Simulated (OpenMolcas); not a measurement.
## Run report: Ti³⁺ complex, multiconfigurational calculation

- system: Ti³⁺ with 6 ligands (F; octahedron, 1.938 Å), embedded in K2NaGaF6 by model potentials and point charges, whose field is part of the energies.
- method: state-averaged CASSCF, active space 1 electron in the shell 3d, basis ANO-RCC-VTZP on the metal and ANO-RCC-VDZP on the ligands, DKH2 scalar Hamiltonian, spin-orbit coupling by RASSI with atomic mean-field integrals (OpenMolcas)

## Input file
```
&GATEWAY
Basis set
Ti.ANO-RCC-VTZP.
Ti1 0.0 0.0 0.0 Angstrom
End of basis
Basis set
F.ANO-RCC-VDZP.
L1 1.938000 0.000000 0.000000 Angstrom
L2 0.000000 1.938000 0.000000 Angstrom
L3 0.000000 0.000000 1.938000 Angstrom
End of basis
Basis set
K.EMB-AIMP.Barandiaran.0s.0s.ECP.K2NaGaF6.
PseudoCharge
* 16 symmetry-unique lattice sites within 7.6 angstrom
End of basis
Basis set
Na.EMB-AIMP.Barandiaran.0s.0s.ECP.K2NaGaF6.
PseudoCharge
* 7 symmetry-unique lattice sites within 7.6 angstrom
End of basis
Basis set
F.EMB-AIMP.Barandiaran.0s.0s.ECP.K2NaGaF6.
PseudoCharge
* 39 symmetry-unique lattice sites within 7.6 angstrom
End of basis
Basis set
Ga.EMB-AIMP.Barandiaran.0s.0s.ECP.K2NaGaF6.
PseudoCharge
* 6 symmetry-unique lattice sites within 7.6 angstrom
End of basis
Symmetry
XYZ
AngMom=0.0 0.0 0.0
AMFI
RICD
XField
1521 Angstrom 0
* Evjen-weighted lattice charges
&SEWARD
&RASSCF
FileOrb=start.orb
Symmetry=1
Spin=2
nActEl=1 0 0
Inactive=18 21
Ras2=5 0
CIRoot=5 5 1
SDav=5
CIMx=300
Iter=150 100
PrWF=0.3
OrbListing=Nothing
MaxOrb=0
LevShft=1.0
>>> COPY $Project.JobIph JOB001
&RASSI
NrOfJobIphs=1 5
1 2 3 4 5
IphNames
JOB001
EJob
SpinOrbit
DIPRint=1.0
SOCoupling=1000.0
Subsets=2
Property=9
'ANGMOM' 1 'ANGMOM' 2 'ANGMOM' 3 'MLTPL  1' 1 'MLTPL  1' 2 'MLTPL  1' 3
'AMFI' 1 'AMFI' 2 'AMFI' 3
SOProperty=3
'ANGMOM' 1 'ANGMOM' 2 'ANGMOM' 3
```

The file start.orb holds starting orbitals from an earlier step. A driver script formed the levels outside the program, from RASSI's spin-orbit matrix and the active-space energies, averaged over the components of each term or state.

Hardware: 1 thread of Arm Neoverse V1, 24 GiB of memory available, shared host.

Run as:
```bash
OMP_NUM_THREADS=1 MOLCAS_MEM=2457 MOLCAS_PROJECT=a pymolcas a.inp > a.log  # once for each step of the input, in one work folder
```

## Output (extracts)
```
--- SEWARD ---
Basis set label: TI.ANO-RCC...6S5P3D2F1G.

      Electronic valence basis set:
      ------------------
      Associated Effective Charge  22.000000 au
      Associated Actual Charge     22.000000 au
      Nuclear Model: Point charge

      Shell  nPrim  nBasis  Cartesian Spherical Contaminant
         s      21       6        X
         p      15       5        X
         d      10       3                 X
         f       6       2                 X
         g       4       1                 X
                  Relativistic Douglas-Kroll-Hess integrals:
                    - DKH order of Hamiltonian: 2
                    - DKH order of Properties : 0
                  Atomic mean-field integrals
--- RASSCF ---
Wave function specifications:
      -----------------------------

      Number of closed shell electrons          78
      Number of electrons in active shells       1
      Max number of holes in RAS1 space          0
      Max nr of electrons in RAS3 space          0
      Number of inactive orbitals               39
      Number of active orbitals                  5
      Number of secondary orbitals              99
      Spin quantum number                      0.5
      State symmetry                             1
Orbital specifications:
      -----------------------

      Symmetry species                           1   2
                                                ag  au
      Frozen orbitals                            0   0
      Inactive orbitals                         18  21
      Active orbitals                            5   0
      RAS1 orbitals                              0   0
      RAS2 orbitals                              5   0
      RAS3 orbitals                              0   0
      Secondary orbitals                        49  50
      Deleted orbitals                           0   0
      Number of basis functions                 72  71
      Number of CSFs                             5
      Number of root(s) required                 5
      Iter CI   SX   CI       RASSCF       Energy    max ROT     max BLB   max BLB  Level Ln srch  Step   QN
          iter iter root      energy       change     param      element    value   shift minimum  type update
 Nr of preliminary CI iterations:   1
      Total energies have been shifted. Add                -1000.00 au
        1   1   12    0  -450.52427043    0.00E+00  -1.20E-01*  13  58 1 -2.99E-01*  0.65   0.00    SX    NO
        2   1   12    0  -451.26511747   -7.41E-01* -5.53E-02   18  21 1  1.38E-01*  0.69   0.00    SX    NO
        3   1   11    0  -451.33501329   -6.99E-02* -2.15E-02   18  21 1  6.25E-02*  0.76   0.00    SX    NO
        4   1   10    0  -451.34862348   -1.36E-02* -1.12E-02   18  21 1  3.31E-02*  0.77   0.00    SX    NO
        5   1   10    0  -451.35217129   -3.55E-03* -1.15E-02   18  21 1  1.75E-02*  0.78   2.09    LS   YES
        6   1   10    0  -451.35350769   -1.34E-03*  3.64E-03    9  32 2  2.67E-03*  0.78   1.06    QN   YES
        7   1    9    0  -451.35358593   -7.82E-05*  1.81E-03    4  32 2 -1.08E-03*  0.78   1.40    QN   YES
        8   1    7    0  -451.35359766   -1.17E-05*  1.70E-04   18  33 1 -1.75E-04*  0.78   1.06    QN   YES
        9   1    7    0  -451.35359799   -3.33E-07*  8.93E-05   18  33 1 -9.85E-05   0.78   1.53    LS   YES
       10   1    7    0  -451.35359803   -4.47E-08* -3.96E-05   18  21 1  7.85E-05   0.78   1.00    QN   YES
       11   1    6    0  -451.35359807   -4.14E-08*  2.36E-05   18  21 1  3.21E-05   0.78   1.56    QN   YES
       12   1    5    0  -451.35359809   -1.09E-08*  6.18E-06    7  19 1  1.05E-05   0.78   1.17    QN   YES
       13   1    5    0  -451.35359809   -1.05E-09   2.94E-06   13  20 1  4.05E-06   0.78   1.42    QN   YES
      Convergence after 13 iterations
       14   1    5    0  -451.35359809   -1.98E-10   2.94E-06    6  24 1  1.53E-06   0.78   1.42    QN   YES
      Natural orbitals and occupation numbers for root  1
      sym 1:   0.000000  -0.000000   0.000000   1.000000   0.000000
      Natural orbitals and occupation numbers for root  2
      sym 1:   0.000000   1.000000   0.000000  -0.000000   0.000000
      Natural orbitals and occupation numbers for root  3
      sym 1:   1.000000   0.000000  -0.000000  -0.000000  -0.000000
::    RASSCF root number  1 Total energy:  -1451.38836041
::    RASSCF root number  2 Total energy:  -1451.38836041
::    RASSCF root number  3 Total energy:  -1451.38836041
::    RASSCF root number  4 Total energy:  -1451.30145460
::    RASSCF root number  5 Total energy:  -1451.30145460
--- RASSI ---
SPIN-FREE ENERGIES:
  (Shifted by EMIN (a.u.) =      -1451.3883604127)

 SF State       Relative EMIN(au)   Rel lowest level(eV)    D:o, cm**(-1)

     1             0.0000000000        0.0000000000              0.0000
     2             0.0000000000        0.0000000000              0.0000
     3             0.0000000000        0.0000000000              0.0000
     4             0.0869058147        2.3648276896          19073.6216
     5             0.0869058147        2.3648276896          19073.6216
     Dipole printing threshold changed to   1.00000000E+00
Eigenvalues of complex Hamiltonian:
   -----------------------------------
  (Shifted by EMIN (a.u.) =      -1451.3883604127)

 SO State       Relative EMIN(au)   Rel lowest level(eV)    D:o, cm**(-1)

     1            -0.0003320777        0.0000000000              0.0000
     2            -0.0003320777        0.0000000000              0.0000
     3            -0.0003320777        0.0000000000              0.0000
     4            -0.0003320777        0.0000000000              0.0000
     5             0.0006514196        0.0267623250            215.8527
     6             0.0006514196        0.0267623250            215.8527
     7             0.0869121826        2.3740372634          19147.9019
     8             0.0869121826        2.3740372634          19147.9019
     9             0.0869121826        2.3740372634          19147.9019
    10             0.0869121826        2.3740372634          19147.9019
Weights of the five most important spin-orbit-free states for each spin-orbit state.

 SO State  Total energy (au)           Spin-free states, spin, and weights
 -------------------------------------------------------------------------------------------------------
    1        -0.000332       3 0.5  0.6666    2 0.5  0.1667    1 0.5  0.1667    5 0.5  0.0001    4 0.5  0.0000
    2        -0.000332       3 0.5  0.6666    2 0.5  0.1667    1 0.5  0.1667    5 0.5  0.0001    4 0.5  0.0000
    3        -0.000332       1 0.5  0.5000    2 0.5  0.5000    4 0.5  0.0001    3 0.5  0.0000    5 0.5  0.0000
    4        -0.000332       1 0.5  0.5000    2 0.5  0.5000    4 0.5  0.0001    3 0.5  0.0000    5 0.5  0.0000
    5         0.000651       3 0.5  0.3333    1 0.5  0.3333    2 0.5  0.3333    5 0.5  0.0000    4 0.5  0.0000
    6         0.000651       3 0.5  0.3333    1 0.5  0.3333    2 0.5  0.3333    5 0.5  0.0000    4 0.5  0.0000
    7         0.086912       5 0.5  0.9999    3 0.5  0.0000    2 0.5  0.0000    1 0.5  0.0000    4 0.5  0.0000
    8         0.086912       5 0.5  0.9999    3 0.5  0.0000    2 0.5  0.0000    1 0.5  0.0000    4 0.5  0.0000
    9         0.086912       4 0.5  0.9999    1 0.5  0.0000    2 0.5  0.0000    3 0.5  0.0000    5 0.5  0.0000
   10         0.086912       4 0.5  0.9999    1 0.5  0.0000    2 0.5  0.0000    3 0.5  0.0000    5 0.5  0.0000
 -------------------------------------------------------------------------------------------------------
```

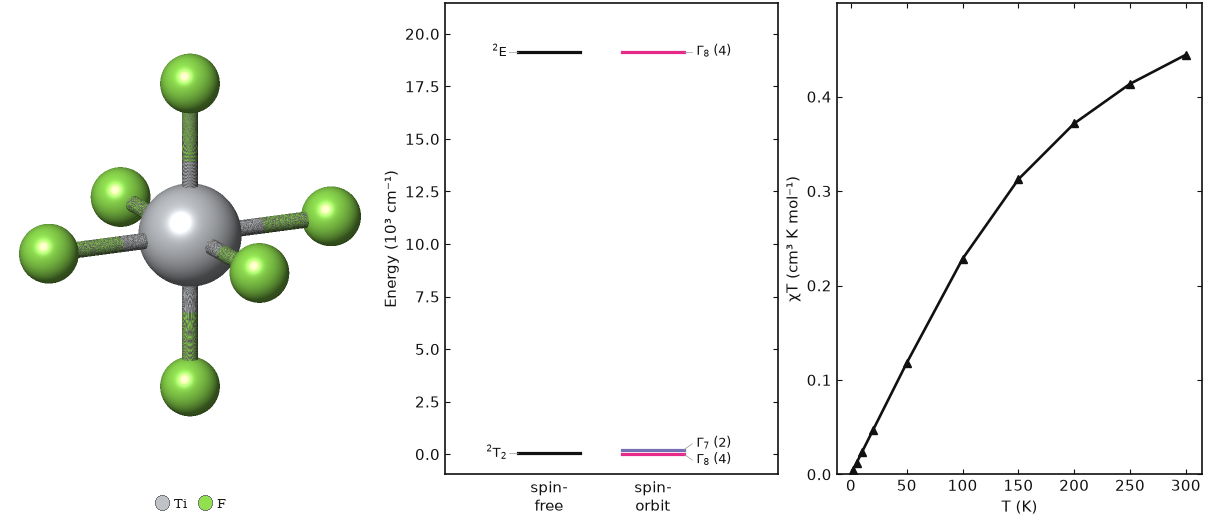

*Ti³⁺ (3d) as a dopant in K₂NaGaF₆, a cluster with its 6 nearest F⁻ at 1.938 Å (octahedron) embedded in model potentials and point charges; the geometry was set, not optimised, and its levels and susceptibility. Labels give the representation in O, Td, D4 or D3 as the site allows (double group for half-integer spin) where it could be assigned and, in brackets, the degeneracy; spin-free states, where drawn, share the zero of the spin-orbit levels. Powder susceptibility by Van Vleck's formula.*

The ground level is Γ₈, 4-fold degenerate, 100 % from states of spin multiplicity 2. The next level lies at 216 cm⁻¹ (Γ₇). The lowest spin-free state is ²T₂; of the same spin there follows at 19,100 cm⁻¹ (²E) above it. A ligand-field fit to the spin-free states gives |10Dq| = 19,100 cm⁻¹. χT is 0.00502 cm³ K mol⁻¹ at 2 K and 0.444 at 300 K, an effective moment of 1.89 μB. The active orbitals hold 88 to 95 % metal character (Löwdin), and the Mulliken charge of the metal is +2.17.

## Results in brief

- outcome: converged
- energy of the lowest spin-free term: −1451.38836 hartree
- energy of the lowest spin-orbit level: −1451.38869 hartree
- largest spread among components of a term: 0.0 cm⁻¹
- wall time: 9.4 s
- peak memory: 0.2 GiB

## Remarks

To bear in mind: the geometry is set by hand, with no relaxation.
